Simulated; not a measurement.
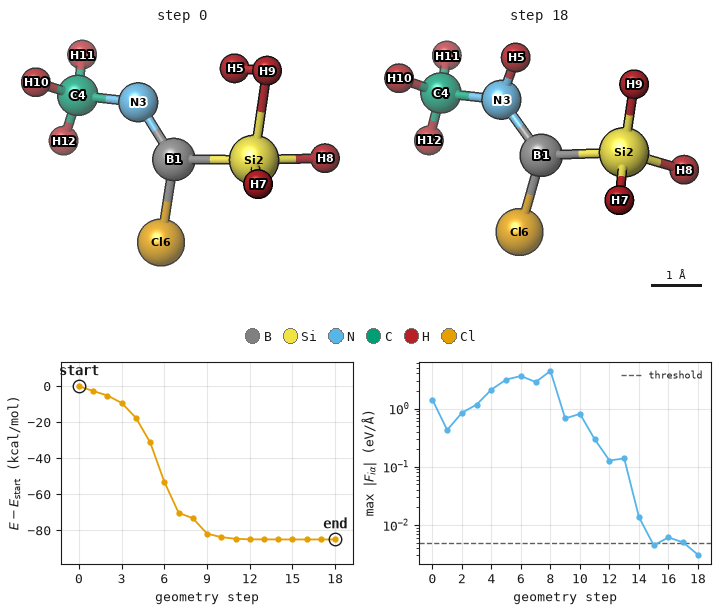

First and last geometry of a relaxation of CH7BClNSi (started from a transition state, displaced along its imaginary mode), with the history of the run. A ball-and-stick model, seen at a tilt.

Method: RKS PBE0-D4/def2-TZVP. (force threshold 0.005 eV/Å; at most 200 steps)

Did the run converge, and what did it change?

Answer. It converged. Over 18 geometry steps the energy falls by 85.0 kcal/mol. Largest force component: 1.4 eV/Å at the start, 0.0031 eV/Å at the end. The atom that moves furthest after the best rigid fit is H5 (1.79 Å). Largest moves by element: H 1.79 Å, Si 0.37 Å, B 0.29 Å, Cl 0.24 Å, N 0.17 Å, C 0.16 Å. Near-neighbour distances that change, for instance: H5–H9 0.773 → 2.824 Å, N3–H5 2.529 → 1.008 Å, Si2–H5 1.897 → 3.014 Å, Si2–H9 1.933 → 1.494 Å. New bonds form, among them: N3–H5 (2.53 → 1.01 Å). Bonds break, among them: H5–H9 (0.77 → 2.82 Å). Bond angles that change, for instance: B1–Si2–H8 126.7° → 111.1°, B1–Si2–H7 125.6° → 111.0°, N3–B1–Cl6 131.8° → 119.8°. Cost: 45 s on 8 threads of Arm Neoverse V1, with other jobs on the host.

```csv
step,"E − E(0), kcal/mol","largest force component, eV/Å"
0,0.00,1.4138
1,-2.64,0.4282
2,-5.15,0.8462
3,-9.25,1.1724
4,-17.50,2.1157
5,-31.11,3.1451
6,-53.07,3.6147
7,-70.19,2.8517
8,-73.21,4.4205
9,-81.78,0.6763
10,-83.69,0.8101
11,-84.63,0.2967
12,-84.91,0.1282
13,-84.93,0.1391
14,-84.98,0.0137
15,-84.98,0.0045
16,-84.98,0.0061
17,-84.98,0.0050
18,-84.98,0.0031
```
